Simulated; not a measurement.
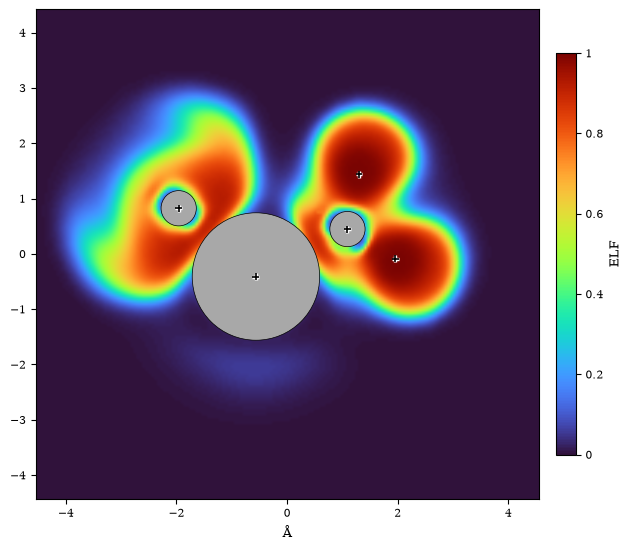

The electron localisation function on a plane through atoms (crosses mark nuclei in the plane; grey discs cover the cores).

Theory: isolated molecule in a Gaussian basis; Kohn-Sham density functional theory, functional PBE0.

Candidates:
A. Cl2H2Se2Si (SMILES Cl[Si](Cl)([SeH])[SeH])
B. C3H9NSn (SMILES CC[CH2][Sn][NH2])
C. C2H10N2Ti (SMILES [CH3][Ti]([CH3])([NH2])[NH2])

**Which system is this?**

Candidate C: C2H10N2Ti on the plane of atoms Ti5, N3 and H12, which holds N, Ti and H. Ti–N (1.86 Å): the ELF peaks at about 0.90 in the valence shell of N, 0.6 Å from its nucleus, and is about 0.30 at the midpoint. N–H (1.02 Å): the ELF climbs to about 1 towards the hydrogen, as it does in any bond to H; an ordinary covalent bond to hydrogen.

Run times: 3 timed runs behind this (inputs of 7 to 15 atoms) took 7.2 to 10 s of wall time each, on 2 threads of various Arm Neoverse and Intel Xeon processors. The hosts were shared, and the program was a development build.
